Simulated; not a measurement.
**interstitial Ti in Si: molecular dynamics**

Purpose: to see whether the interstitial stays in its void or moves on. The start is relaxed first. Runs: 160 steps of 2 fs at constant energy, with velocities drawn for 2400 K; 280 steps of 2 fs at constant energy, with velocities drawn for 1680 K. The host cell (diamond) has 16 atoms; the extra atom is the last.

All numbers below are computed with an electronic-structure code (DFT PBE, plane waves, PAW, scalar-relativistic, no spin polarisation).

**1. The starting structure**

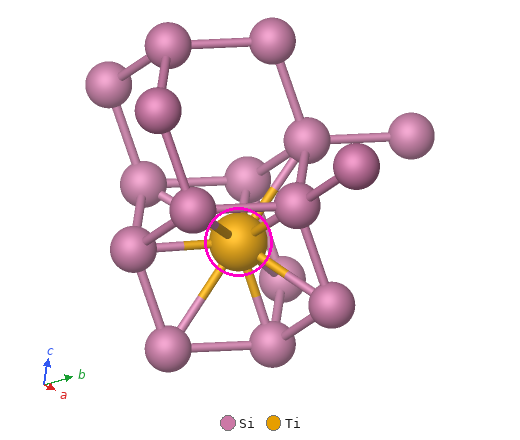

Start, viewed slightly off an axis; silicon pink, titanium amber. Each atom of the cell is drawn once, at one copy chosen for all pictures, so bonds across the cell's faces may be missing. Ringed: Ti17.

The coordinates stand in the first input below.

**2. Relaxing the start**

Input file input.yaml:

```yaml
crystal:
  lattice:
    - [0.0, 5.43, 5.43]
    - [5.43, 0.0, 5.43]
    - [5.43, 5.43, 0.0]
  atoms:
    - { symbol: Si, position: [0.0, 0.0, 0.0] }
    - { symbol: Si, position: [0.125, 0.125, 0.125] }
    - { symbol: Si, position: [0.0, 0.0, 0.5] }
    - { symbol: Si, position: [0.125, 0.125, 0.625] }
    - { symbol: Si, position: [0.0, 0.5, 0.0] }
    - { symbol: Si, position: [0.125, 0.625, 0.125] }
    - { symbol: Si, position: [0.0, 0.5, 0.5] }
    - { symbol: Si, position: [0.125, 0.625, 0.625] }
    - { symbol: Si, position: [0.5, 0.0, 0.0] }
    - { symbol: Si, position: [0.625, 0.125, 0.125] }
    - { symbol: Si, position: [0.5, 0.0, 0.5] }
    - { symbol: Si, position: [0.625, 0.125, 0.625] }
    - { symbol: Si, position: [0.5, 0.5, 0.0] }
    - { symbol: Si, position: [0.625, 0.625, 0.125] }
    - { symbol: Si, position: [0.5, 0.5, 0.5] }
    - { symbol: Si, position: [0.625, 0.625, 0.625] }
    - { symbol: Ti, position: [0.3721929, 0.8768532, 0.3839189] }
basis:
  ecutwfc: 420.0
kpoints:
  mp_grid: { grid: [2, 2, 2] }
hamiltonian:
  xc: pbe
  pseudopotentials: { kind: paw, paw: { folder: soft_1 } }
scf:
  occupations: { method: fermi_dirac, width: 0.05 }
  lower_state_search: "off"
relax:
  f_tol: 0.08
  max_steps: 25
  adjacent_minimum: "off"
```

On the command line:

```sh
$ dft run input.yaml --threads 1 --pin off --max-ram 3072MiB --backend cpu --events-out ev --progress --plain --runs-dir out
```

Standard output (excerpt; [...] marks lines left out):

```text
Warning: RAYON_NUM_THREADS=1 ignored (pool sized by the plan → 1); use --threads N
[...]
Pseudopotentials: kind: paw
Pseudopotential: Si, paw, valence charge 4, recommended cutoff 420 eV (normal), <dir>
Pseudopotential: Ti, paw, valence charge 12, recommended cutoff 420 eV (normal), <dir>
Functional definition: PBE
[...]
Crystal: 17 atoms, lattice volume = 320.206 Å³
Basis set: ecut = 420 eV, 6231 PW (Γ), exchange–correlation on 108×108×108 points (8 copies of the dense FFT grid, shifted against one another)
Bands: 55, of which v1, the nominal top of the filled ones, is band 38 counted from 1 (37 counted from 0)
Symmetry: 1 space group operations
Space group: P1 (ITA 1), of the structure as read, at distance tolerance 6.8e-5 Å
k-points: 8
[...]
relax step   1: F+E_penalty+E_count = -12669.88353754 eV  Δ(F+E_penalty+E_count) = +0.000e0 eV  max|allowed force component| = 1.282e0 eV/Å  Δτ_max = 0.0000 Å  (7 SCF iters, dr2 threshold 1.00e-4 eV, accepted)
[...]
relax step   2: F+E_penalty+E_count = -12670.25108496 eV  Δ(F+E_penalty+E_count) = -3.675e-1 eV  max|allowed force component| = 3.553e-1 eV/Å  Δτ_max = 0.0565 Å  (6 SCF iters, dr2 threshold 1.00e-4 eV, accepted)
[...]
relax step   3: F+E_penalty+E_count = -12670.27633150 eV  Δ(F+E_penalty+E_count) = -2.525e-2 eV  max|allowed force component| = 2.990e-2 eV/Å  Δτ_max = 0.0224 Å  (6 SCF iters, dr2 threshold 7.89e-6 eV, accepted)
[...]
SCF iter   3: F=-12670.276332 eV  HF=-12670.276332 eV  |F-HF|=2.20e-9  |Δ(HF+E_count)|=   4.14e-9  Δρ=1.17e-6  dr2=1.04e-8  ethr=2.14e-10  ⟨swp⟩=2.0  Hψ=567  notcnv=0  defer=27
[...]
```

**3. More of the same log: start relaxed**

Output, continued:

```text
SCF iter   4: F=-12670.276332 eV  HF=-12670.276332 eV  |F-HF|=1.15e-10  |Δ(HF+E_count)|=   1.31e-9  Δρ=3.77e-7  dr2=9.29e-10  ethr=1.37e-11  ⟨swp⟩=2.5  Hψ=643  notcnv=0  defer=27
iter 5 did not close the SCF: its close was put off for the readings that it lacked (scf_convergence_deferred on its scf_iter line)
SCF iter   5: F=-12670.276332 eV  HF=-12670.276332 eV  |F-HF|=0.00e0  |Δ(HF+E_count)|=  1.27e-10  Δρ=5.40e-8  dr2=1.44e-11  ethr=1.22e-12  ⟨swp⟩=2.0  Hψ=631  notcnv=0  defer=27
SCF iter   6: F=-12670.276332 eV  HF=-12670.276332 eV  |F-HF|=1.82e-12  |Δ(HF+E_count)|=  5.46e-12  Δρ=1.67e-8  dr2=1.76e-12  ethr=1.00e-12  ⟨swp⟩=1.0  Hψ=885  notcnv=0
SCF 4 converged in 6 iterations: F = -12670.276332 eV  dr2 = 1.76e-12
relax step   4: F+E_penalty+E_count = -12670.27633169 eV  Δ(F+E_penalty+E_count) = -1.857e-7 eV  max|allowed force component| = 3.004e-2 eV/Å  Δτ_max = 0.0000 Å  (6 SCF iters, accepted)
NSCF: frozen V_eff on 8 k-points
the band table was solved once a step of the walk had ended and its energy, with any forces and stress, was formed, with the checks that follow a solve (2624 applications of the Hamiltonian). They found nothing against the state; the energy, forces and stress were not computed again (output.eigenvalues in the input reference)
SCF converged after 6 iterations
Free energy (F): -12670.276332 eV
Harris-Foulkes:  -12670.276332 eV  (|F-HF|=1.82e-12)
Internal energy: -12670.178741 eV  (E = F + TS)
E sigma→0 (E₀):  -12670.227536 eV
Entropy (-TS):   -0.097591 eV (-5.741 meV/atom)
Fermi energy:    7.585052 eV
--- Per-component energies (eV) ---
  E_band       = -107.212562
  E_kinetic    = 946.385406
  E_local      = -2117.004438  (includes V_loc(G=0)·N_el)
  E_nonlocal   = 427.035287
  E_hartree    = 876.555283
  E_xc         = -1023.396533
  E_vxc        = -915.007862  (∫ρ·V_xc dr)
  E_paw        = -9229.344040  (= ΣΔE_a)
  E_vpaw       = -201.732051  (= ΣTr[D̂ρ^β])
  E_aug_tail   = 0.000518  (compensation charges beyond the density's cutoff)
  E_ewald      = -2550.410225
  E_smearing   = -0.097591  (= −TS)
  E_closure    = 0.000000  (closes the sum)
  Σ components = -12670.276332   (vs F -12670.276332, Δ=0.00e0)
--- Forces (eV/Å), atoms counted from 1 ---
  atom   1  Si     0.00127334    -0.00607017     0.00467186
  atom   2  Si     0.00110738    -0.01173955    -0.00899071
  atom   3  Si    -0.00296805     0.02710139     0.01811275
  atom   4  Si    -0.01110656     0.00041361     0.00516973
  atom   5  Si    -0.00311431    -0.00186114     0.00003191
  atom   6  Si     0.00191443     0.00110559    -0.00058235
  atom   7  Si     0.00381205     0.00532375    -0.00688534
  atom   8  Si    -0.00407976    -0.00853663    -0.00174346
  atom   9  Si     0.02234110     0.01559451    -0.00813638
  atom  10  Si     0.00600862     0.00979889     0.00147617
  atom  11  Si    -0.00415855    -0.01144516    -0.02064713
  atom  12  Si     0.00034477     0.00029127     0.00101349
  atom  13  Si    -0.00527056     0.00071533     0.00265632
  atom  14  Si    -0.02180265     0.00075402    -0.00484833
  atom  15  Si     0.03003860    -0.00646257     0.01426448
  atom  16  Si     0.00076596    -0.00617757     0.00930589
  atom  17  Ti    -0.01510559    -0.00880550    -0.00486883
  max |Σ_I F_I| component: 2.20e-7 eV/Å
--- Band table (eV; the first three rows and the last of 8) ---
  k-point 0: bands = ["-49.1634", "-25.5505", "-25.5503", "-25.5497", "-5.0645", "-2.8618", "-2.6302", "-2.6285", "-2.6276", "-1.0870", "-0.9155", "-0.9146", "-0.9135", "-0.9075", "-0.9069", "-0.0889", "-0.0416", "-0.0402", "-0.0389", "3.9012", "3.9021", "3.9022", "4.1979", "4.1986", "4.2001", "4.9511", "4.9519", "5.1328", "5.1334", "5.1336", "5.8664", "5.8666", "5.8687", "6.6000", "6.6016", "6.6033", "7.1857", "7.1907", "7.1926", "7.4912", "7.4944", "7.8377", "8.4405", "8.4422", "8.4443", "8.4930", "8.8260", "8.8297", "8.8346", "9.1529", "9.1549", "10.2779", "10.2790", "10.2797", "10.2967"]
  k-point 1: bands = ["-49.1634", "-25.5505", "-25.5503", "-25.5497", "-4.3567", "-4.1467", "-2.5614", "-2.3305", "-2.3263", "-2.2548", "-2.2036", "-2.2001", "0.3404", "0.4141", "0.4172", "0.5589", "0.5627", "0.6279", "2.6883", "2.9164", "3.1551", "3.1582", "3.2698", "3.4624", "3.5016", "3.5045", "4.2697", "4.2706", "4.7246", "4.7249", "4.8113", "4.8929", "5.6194", "5.6206", "6.2216", "6.2241", "7.3172", "7.6278", "7.6321", "8.0394", "8.0401", "8.3943", "8.8132", "8.8941", "8.8957", "8.9046", "9.8174", "9.9432", "9.9467", "10.5467", "10.5515", "10.8192", "10.8236", "11.3680", "11.3684"]
  k-point 2: bands = ["-49.1634", "-25.5505", "-25.5503", "-25.5497", "-4.3582", "-4.1448", "-2.5610", "-2.3320", "-2.3254", "-2.2546", "-2.2045", "-2.1995", "0.3413", "0.4133", "0.4181", "0.5578", "0.5633", "0.6262", "2.6890", "2.9177", "3.1551", "3.1602", "3.2697", "3.4618", "3.5011", "3.5055", "4.2681", "4.2696", "4.7258", "4.7273", "4.8070", "4.8956", "5.6180", "5.6192", "6.2224", "6.2258", "7.3168", "7.6259", "7.6317", "8.0384", "8.0391", "8.3934", "8.8118", "8.8949", "8.8983", "8.9033", "9.8183", "9.9420", "9.9472", "10.5470", "10.5536", "10.8190", "10.8236", "11.3686", "11.3695"]
  k-point 7: bands = ["-49.1634", "-25.5505", "-25.5503", "-25.5497", "-4.3603", "-4.1421", "-2.5606", "-2.3321", "-2.3278", "-2.2542", "-2.2029", "-2.2008", "0.3444", "0.4153", "0.4172", "0.5594", "0.5621", "0.6221", "2.6886", "2.9181", "3.1567", "3.1594", "3.2693", "3.4616", "3.5028", "3.5048", "4.2676", "4.2694", "4.7277", "4.7300", "4.7994", "4.9015", "5.6170", "5.6170", "6.2252", "6.2267", "7.3124", "7.6236", "7.6281", "8.0372", "8.0378", "8.3950", "8.8081", "8.8999", "8.9009", "8.9036", "9.8179", "9.9439", "9.9476", "10.5503", "10.5535", "10.8217", "10.8230", "11.3691", "11.3697"]
--- Relaxed structure (4 steps of the walk, 4 accepted, 0 SCFs on fresh bases) ---
  F+E_penalty+E_count = -12670.27633169 eV   max|allowed force component| = 3.004e-2 eV/Å
  atoms:
    - { symbol: Si, position: [0.0012726599239548772, -0.004078653071271804, 0.0021112540526406418] }
    - { symbol: Si, position: [0.12167096055660717, 0.1288664430602304, 0.12177080009687904] }
    - { symbol: Si, position: [-0.012099143657834675, 0.003958123088616241, 0.5042324864704543] }
    - { symbol: Si, position: [0.1210347236843344, 0.12856706726709774, 0.6291951505100501] }
    - { symbol: Si, position: [0.0012096813798034844, 0.5017374628948176, 0.002336540031672607] }
    - { symbol: Si, position: [0.12475884814924298, 0.6252809984836574, 0.12587814726664281] }
    - { symbol: Si, position: [0.0012085719438341136, 0.5015433900863231, 0.4965333210085452] }
    - { symbol: Si, position: [0.12142906622164473, 0.6213876350702565, 0.6294973914965991] }
    - { symbol: Si, position: [0.503927383205012, 0.004232238570765129, -0.011831014054526884] }
    - { symbol: Si, position: [0.6283339154597062, 0.12885445401457032, 0.12137091633725805] }
    - { symbol: Si, position: [0.503953986799232, 0.003907611544828049, 0.5040242714642474] }
    - { symbol: Si, position: [0.6248928482871561, 0.12482069162648607, 0.625068819696063] }
    - { symbol: Si, position: [0.4953936869798421, 0.5017339896772784, 0.00224170538427354] }
    - { symbol: Si, position: [0.6282822375002641, 0.6219722891753021, 0.12211555884745517] }
    - { symbol: Si, position: [0.5038761381890907, 0.48788841104373093, 0.5044563767463246] }
    - { symbol: Si, position: [0.6282223836185052, 0.6210969141168652, 0.6293741521846248] }
    - { symbol: Ti, position: [0.3748249517596053, 0.8750841333504474, 0.3755430224607966] }
```

Wall time 32 s (1 thread of Arm Neoverse V1, shared host); peak memory 0.55 GiB.

Step by step:

```tsv
step	energy from step 1 (eV/cell)	largest force component (eV/Å)
1	0.0000	1.2821
2	-0.3675	0.3553
3	-0.3928	0.0299
4	-0.3928	0.0300
```

Step 1 is the start. Step 4 solves the same geometry again.

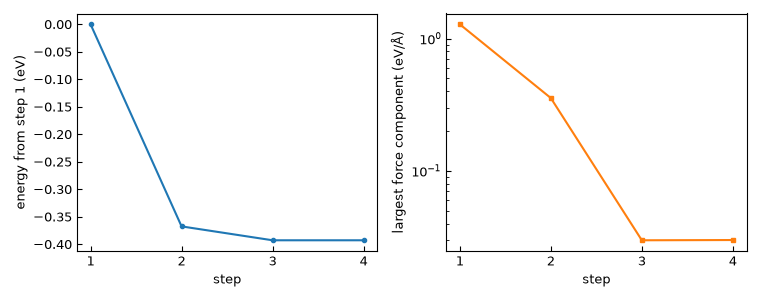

Energy and largest force along the relaxation.

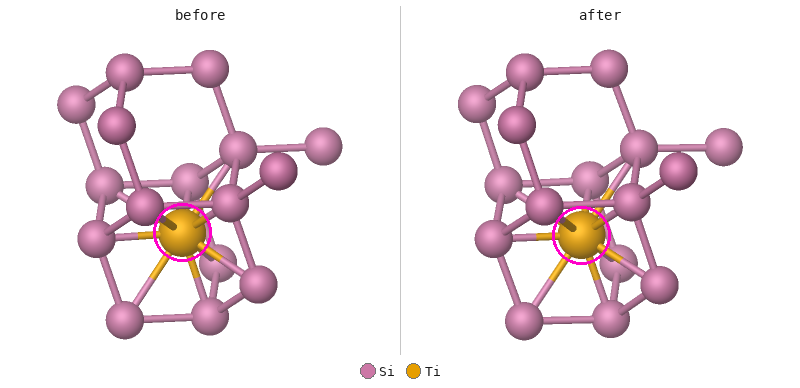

The structure before (left) and after (right), drawn at the same scale. Each atom of the cell is drawn once, at one copy chosen for all pictures, so bonds across the cell's faces may be missing.

The largest move, 0.08 Å, is shared by several atoms, Si15 among them.

**4. Run 1**

160 steps of 2 fs at constant energy, with velocities drawn for 2400 K, from the relaxed start.

Input file input.yaml:

```yaml
crystal:
  lattice:
    - [0.0, 5.43, 5.43]
    - [5.43, 0.0, 5.43]
    - [5.43, 5.43, 0.0]
  atoms:
    - { symbol: Si, position: [0.00127266, -0.00407865, 0.00211125] }
    - { symbol: Si, position: [0.12167096, 0.12886644, 0.1217708] }
    - { symbol: Si, position: [-0.01209914, 0.00395812, 0.50423249] }
    - { symbol: Si, position: [0.12103472, 0.12856707, 0.62919515] }
    - { symbol: Si, position: [0.00120968, 0.50173746, 0.00233654] }
    - { symbol: Si, position: [0.12475885, 0.625281, 0.12587815] }
    - { symbol: Si, position: [0.00120857, 0.50154339, 0.49653332] }
    - { symbol: Si, position: [0.12142907, 0.62138764, 0.62949739] }
    - { symbol: Si, position: [0.50392738, 0.00423224, -0.01183101] }
    - { symbol: Si, position: [0.62833392, 0.12885445, 0.12137092] }
    - { symbol: Si, position: [0.50395399, 0.00390761, 0.50402427] }
    - { symbol: Si, position: [0.62489285, 0.12482069, 0.62506882] }
    - { symbol: Si, position: [0.49539369, 0.50173399, 0.00224171] }
    - { symbol: Si, position: [0.62828224, 0.62197229, 0.12211556] }
    - { symbol: Si, position: [0.50387614, 0.48788841, 0.50445638] }
    - { symbol: Si, position: [0.62822238, 0.62109691, 0.62937415] }
    - { symbol: Ti, position: [0.37482495, 0.87508413, 0.37554302] }
basis:
  ecutwfc: 420.0
kpoints:
  mp_grid: { grid: [2, 2, 2] }
hamiltonian:
  xc: pbe
  pseudopotentials: { kind: paw, paw: { folder: soft_1 } }
scf:
  occupations: { method: fermi_dirac, width: 0.05 }
  lower_state_search: "off"
md:
  timestep: 2
  n_steps: 160
  ensemble: nve
  temperature: 2400.0
  initial_velocities: maxwell_boltzmann
  seed: 514626
```

On the command line:

```sh
$ dft run input.yaml --threads 1 --pin off --max-ram 3072MiB --backend cpu --events-out ev --progress --plain --runs-dir out
```

Standard output (excerpt; [...] marks lines left out):

```text
Warning: md: disabling space-group detection — thermal motion breaks the input geometry's symmetry, so no spatial operation reduces the k-mesh or symmetrises the density; time reversal is kept, so that k and −k are solved as one point where they differ and the mesh holds both, and exact [...]
Warning: RAYON_NUM_THREADS=1 ignored (pool sized by the plan → 1); use --threads N
[...]
Pseudopotentials: kind: paw
Pseudopotential: Si, paw, valence charge 4, recommended cutoff 420 eV (normal), <dir>
Pseudopotential: Ti, paw, valence charge 12, recommended cutoff 420 eV (normal), <dir>
Functional definition: PBE
[...]
md step    22: t =    44.00 fs  T =  1499.2 K  F+E_penalty+E_count = -12668.40359161 eV  E_kin = 3.100539 eV  conserved = -12665.30305293 eV  (4 SCF iters)
[...]
md step    33: t =    66.00 fs  T =   894.6 K  F+E_penalty+E_count = -12667.14571413 eV  E_kin = 1.850179 eV  conserved = -12665.29553511 eV  (4 SCF iters)
[...]
md step    44: t =    88.00 fs  T =   820.6 K  F+E_penalty+E_count = -12666.99307505 eV  E_kin = 1.697097 eV  conserved = -12665.29597851 eV  (4 SCF iters)
md step    45: t =    90.00 fs  T =   713.0 K  F+E_penalty+E_count = -12666.76851517 eV  E_kin = 1.474699 eV  conserved = -12665.29381581 eV  (4 SCF iters)
```

**5. More of the same log: dynamics from the start**

Output, continued (excerpt; [...] marks lines left out):

```text
md step    46: t =    92.00 fs  T =   643.4 K  F+E_penalty+E_count = -12666.62320826 eV  E_kin = 1.330593 eV  conserved = -12665.29261531 eV  (4 SCF iters)
[...]
md step    64: t =   128.00 fs  T =  1029.2 K  F+E_penalty+E_count = -12667.42463698 eV  E_kin = 2.128456 eV  conserved = -12665.29618101 eV  (5 SCF iters)
[...]
  atom   5  Si     2.73967715     1.43396204    -0.63405680
  atom   6  Si    -0.65039274    -0.35875909    -0.76201722
  atom   7  Si    -1.29576500    -0.02632922     1.09773371
  atom   8  Si    -0.70568978    -1.19496762     0.69488288
[...]
--- Band table (eV; the first three rows and the last of 8) ---
[...]
--- MD trajectory: 160 steps, t = 0.0 → 320.0 fs ---
  final state: T = 1303.4 K   F+E_penalty+E_count = -12667.99720038 eV   E_kin = 2.695731 eV
  conserved energy: peak-to-peak 2.227e-2 eV (1.310e-3 eV/atom) over 320.0 fs
```

It took 15 min on 1 thread of Arm Neoverse V1, shared host; peak memory 0.64 GiB.

(Continued in part 2 of 3.)
